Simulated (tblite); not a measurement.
**CH₃F₂NS: energy and gradient calculation**

System: CH₃F₂NS, SMILES NC(F)(F)S.
Method: GFN2-xTB, U-SCC (tblite 0.8.0).

The geometry comes from this level: GFN2-xTB.

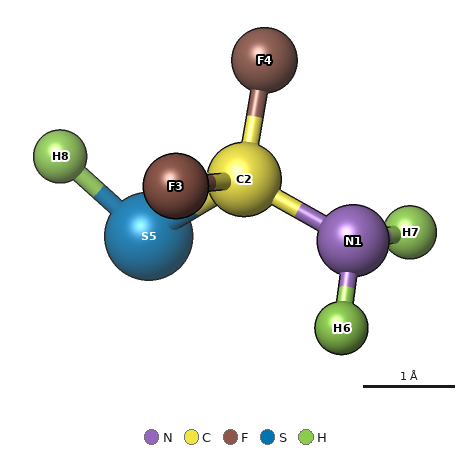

Fig. 1: The input geometry (ball-and-stick view, seen at a tilt; atoms are numbered from 1 in the order of the input).

### The input (calc.py)
```python
# GFN2-xTB energy and gradient with ASE
import json
import numpy as np
from ase.io import read
from tblite.ase import TBLite
from ase.units import Hartree
from ase.units import Debye

molecule = read("molecule.xyz")
start = molecule.get_positions()

molecule.calc = TBLite(
    method="GFN2-xTB",
    multiplicity=1,
    accuracy=0.1,
    spin_polarization=1.0,
    verbosity=0,
)
print(f"Potential energy: {molecule.get_potential_energy() / Hartree:.6f} Eh")
print(f"Dipole: {np.linalg.norm(molecule.get_dipole_moment()) / Debye:.4f} D")
print("Charges:", np.round(molecule.get_charges(), 4))
print("Forces (eV/angstrom):")
for a, F in zip(molecule, molecule.get_forces()):
    print(f"{a.symbol:<2} {F[0]:11.6f} {F[1]:11.6f} {F[2]:11.6f}")
json.dump(dict(energy=molecule.get_potential_energy(), forces=molecule.get_forces().tolist(), dipole=molecule.get_dipole_moment().tolist(), charges=molecule.get_charges().tolist(),
               symbols=molecule.get_chemical_symbols(), start=start.tolist(), final=molecule.positions.tolist()), open("results.json", "w"))
```

### File molecule.xyz
```
8

N      0.862610     0.601250    -0.728440
C     -0.282980     0.028650    -0.185990
F     -1.246320     0.960450    -0.033680
F     -0.790660    -0.896180    -1.027230
S     -0.035860    -0.805770     1.483210
H      1.208720     1.378270    -0.184130
H      1.585040    -0.076270    -0.927430
H     -1.300550    -1.190410     1.603690
```

Run on 1 thread of Intel Xeon @ 2.50GHz (Skylake/Cascade Lake), 189 GiB of memory available, shared host.

Launch command:
```bash
python calc.py
```

### Log
```
Potential energy: -19.293155 Eh
Dipole: 1.7464 D
Charges: [-0.3209  0.4308 -0.2064 -0.2065 -0.2867  0.2003  0.2     0.1895]
Forces (eV/angstrom):
N     0.000743   -0.014531    0.002473
C     0.017298    0.001634    0.005690
F    -0.009271    0.006217   -0.000418
F    -0.000936   -0.005111   -0.004431
S     0.004367    0.004305   -0.004779
H     0.002484    0.000055    0.001809
H    -0.009195    0.009175   -0.001418
H    -0.005490   -0.001745    0.001075
```

### Key numbers

| quantity | value |
| --- | --- |
| outcome | converged |
| total energy | −19.293155 hartree |
| largest force | 0.018 eV/Å |
| dipole moment | 1.75 D |
| wall time | 1.3 s |
| peak memory | 0.087 GiB |
